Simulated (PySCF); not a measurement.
## NMR shielding calculation of C$_{9}$H$_{13}$F$_{2}$N

- system: C$_{9}$H$_{13}$F$_{2}$N, SMILES CC(C)c1cn(C)cc1C(F)F
- method: GIAO PBE0/6-31G* NMR shielding, non-relativistic, gas phase (PySCF 2.14.0)

The geometry comes from this level: GFN2-xTB. Figures and captions count atoms from 1; the log counts them from 0 in places.

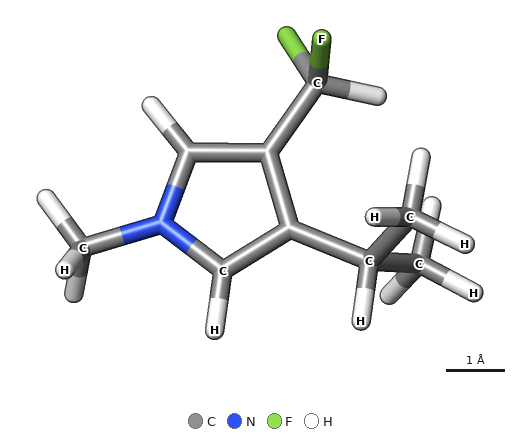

*The input geometry (stick view, seen at a tilt).*

## The input
```
{"job": {"xc": "PBE0", "basis": "6-31G*", "kind": "nmr", "pop": false}, "charge": 0, "multiplicity": 1}
C     -2.081796    -1.331989     0.860233
C     -1.460021    -0.831393    -0.446461
C     -2.352960     0.210091    -1.123713
C     -0.069259    -0.310735    -0.233339
C      1.067629    -0.894474    -0.733563
N      2.155320    -0.166949    -0.366631
C      3.514684    -0.480638    -0.703989
C      1.741190     0.888286     0.364027
C      0.369620     0.836926     0.478881
C     -0.434327     1.854909     1.203934
F      0.251647     2.355887     2.268163
F     -0.710590     2.940263     0.416779
H     -1.432660    -2.068541     1.328204
H     -2.235812    -0.518111     1.563345
H     -3.045313    -1.795719     0.660556
H     -1.374004    -1.690813    -1.122182
H     -2.491250     1.083666    -0.493473
H     -1.905371     0.536438    -2.059512
H     -3.330156    -0.217504    -1.337692
H      1.169650    -1.781157    -1.328095
H      3.644101    -0.506165    -1.788303
H      4.175036     0.277796    -0.287864
H      3.795411    -1.455150    -0.297803
H      2.425560     1.605579     0.771848
H     -1.397266     1.483641     1.583120
```

The first line tells a small driver script what to run in PySCF; the rest is the geometry in Å.

Run on 1 CPU thread, shared host.

Run as:
```bash
OMP_NUM_THREADS=1 python <driver script> task.json out
```

## Log
```
coarse grid: 21072 points
cycle   1  E = -604.4713895050  dE =  1.962e+00  |g| = 8.201e-01  |ddm| = 4.796e+00
cycle   2  E = -604.3862464229  dE =  8.514e-02  |g| = 1.093e+00  |ddm| = 1.664e+00
cycle   3  E = -604.6069996162  dE = -2.208e-01  |g| = 1.058e-01  |ddm| = 9.968e-01
cycle   4  E = -604.6090629051  dE = -2.063e-03  |g| = 5.134e-02  |ddm| = 1.420e-01
cycle   5  E = -604.6095985186  dE = -5.356e-04  |g| = 2.059e-02  |ddm| = 6.649e-02
cycle   6  E = -604.6096957672  dE = -9.725e-05  |g| = 3.325e-03  |ddm| = 2.308e-02
cycle   7  E = -604.6096979763  dE = -2.209e-06  |g| = 9.704e-04  |ddm| = 4.060e-03
final grid: 204912 points
cycle   8  E = -604.5348925449  dE = -6.655e-05  |g| = 1.157e-02  |ddm| = 4.347e-02
cycle   9  E = -604.5348811899  dE =  1.136e-05  |g| = 1.427e-02  |ddm| = 2.509e-02
cycle  10  E = -604.5349245591  dE = -4.337e-05  |g| = 1.615e-03  |ddm| = 1.385e-02
cycle  11  E = -604.5349250749  dE = -5.158e-07  |g| = 3.691e-04  |ddm| = 1.754e-03
cycle  12  E = -604.5349250994  dE = -2.457e-08  |g| = 2.063e-04  |ddm| = 5.438e-04
cycle  13  E = -604.5349251089  dE = -9.498e-09  |g| = 3.726e-05  |ddm| = 2.202e-04
cycle  14  E = -604.5349251092  dE = -2.915e-10  |g| = 1.416e-05  |ddm| = 5.332e-05
```

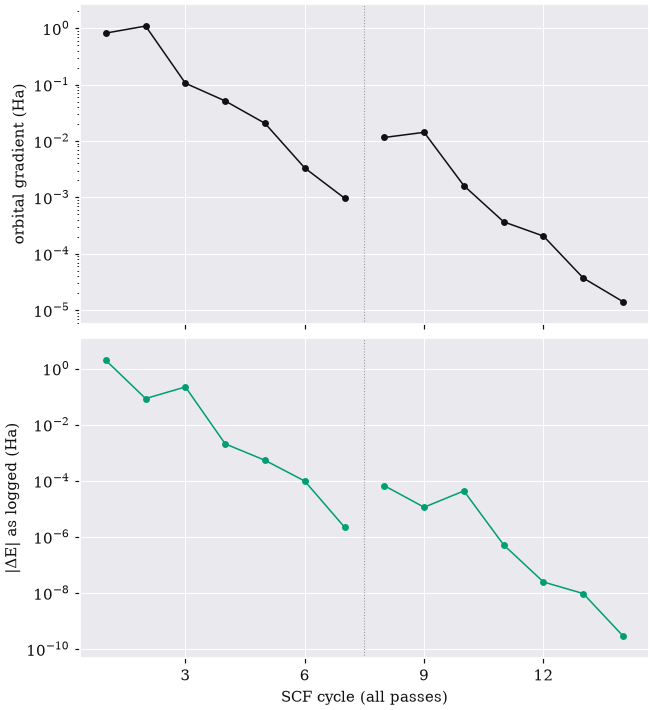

*Convergence of the self-consistent field: orbital gradient and size of the energy change against the SCF cycle. The dotted line marks the change from a coarse to the final integration grid.*

The first 7 cycles use a coarse grid, the final grid takes over at cycle 8, and the field converges after 14 cycles in all.

```
converged SCF energy = -604.5349251092

GIAO shielding tensors (ppm)
atom      isotropic    diamagn.    paramagn.     s11        s22        s33       span
  0 C      171.295     248.785     -77.490    156.784    165.303    191.799     35.015
  1 C      166.010     243.582     -77.571    160.022    165.065    172.944     12.922
  2 C      170.963     248.630     -77.667    158.181    164.151    190.555     32.375
  3 C       72.322     253.740    -181.418     13.241     44.309    159.417    146.176
  4 C       85.745     263.382    -177.637     27.423     96.691    133.122    105.699
  5 N      121.266     331.090    -209.824     34.084    126.155    203.560    169.476
  6 C      160.533     244.685     -84.152    139.030    144.699    197.871     58.840
  7 C       79.763     262.372    -182.609     17.635     83.232    138.423    120.788
  8 C       84.198     259.628    -175.430     32.562     65.828    154.203    121.640
  9 C       84.372     245.709    -161.337     66.893     83.763    102.460     35.567
 10 F      325.794     468.607    -142.812    230.306    360.376    386.701    156.395
 11 F      303.648     470.236    -166.588    209.435    333.882    367.629    158.194
 12 H       31.084      30.779       0.305     26.960     29.648     36.645      9.685
 13 H       31.071      31.689      -0.619     26.656     31.397     35.159      8.504
 14 H       31.106      30.740       0.366     27.151     28.276     37.892     10.742
 15 H       29.483      32.319      -2.836     25.296     28.663     34.488      9.192
 16 H       30.947      31.525      -0.578     26.158     31.412     35.273      9.115
 17 H       31.004      30.721       0.283     27.441     29.158     36.413      8.972
 18 H       31.154      30.693       0.462     26.974     28.521     37.968     10.995
 19 H       26.262      34.016      -7.753     22.395     27.186     29.206      6.811
 20 H       28.683      27.999       0.683     23.885     26.877     35.287     11.402
 21 H       29.043      27.939       1.104     23.814     28.612     34.703     10.888
 22 H       28.699      28.078       0.621     23.930     26.846     35.321     11.391
 23 H       25.790      32.092      -6.301     21.814     26.475     29.082      7.268
 24 H       25.157      30.696      -5.539     21.430     24.888     29.153      7.723
```

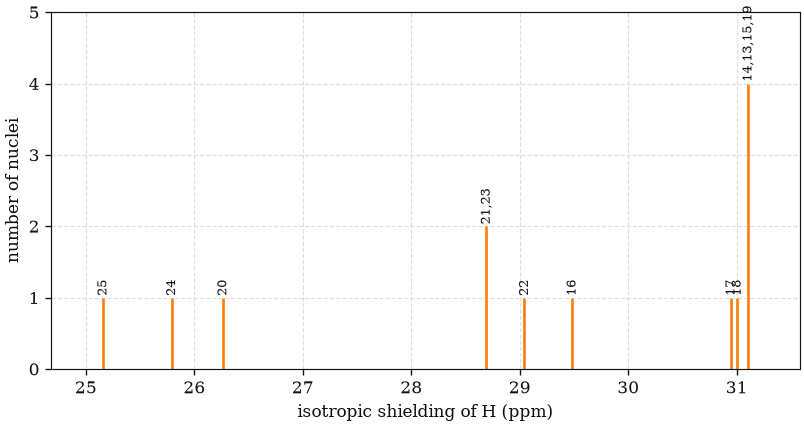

*Isotropic shieldings of the hydrogen nuclei in this fixed geometry, labelled by atom number; shielding grows to the right, so chemical shift grows to the left.*

The least shielded is H25 (25.2 ppm), the most shielded H19 (31.2 ppm).

## Results in brief

- outcome: converged
- total energy: −604.534925 hartree
- HOMO: −5.99 eV
- LUMO: 1.09 eV
- dipole moment: 3.78 D
- isotropic shielding, C: 72.3 to 171.3 ppm
- isotropic shielding, N: 121.3 ppm
- isotropic shielding, F: 303.6 to 325.8 ppm
- isotropic shielding, H: 25.2 to 31.2 ppm
- wall time: 47 s
- peak memory: 1.1 GiB

Hardware: one thread of Intel Xeon Platinum 8488C. The machine was shared with other jobs.
